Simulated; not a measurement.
Am²⁷⁺ (Z = 95, 68 electrons) in the configuration [Xe] 4f14. Theory: non-relativistic Kohn-Sham, LB94 model potential, spin-polarised, spherical densities, point nucleus (computed with the in-house radial solver).

Wanted: the radial probability densities P² of 4f and 5p, each times its occupation.

4f: outer maximum at 0.264 bohr, ⟨r⟩ = 0.321 bohr, 0 nodes, eigenvalue −1188 eV; 5p: outer maximum at 0.666 bohr, ⟨r⟩ = 0.677 bohr, 3 nodes, eigenvalue −846.9 eV.

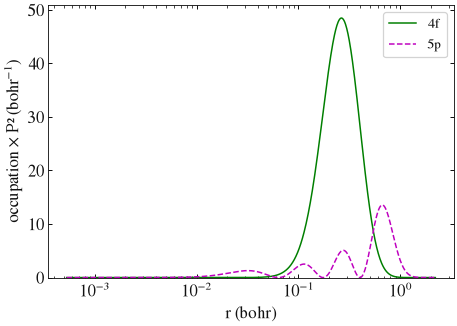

The run behind this took 0.23 s (wall time) on one thread (processor not recorded).
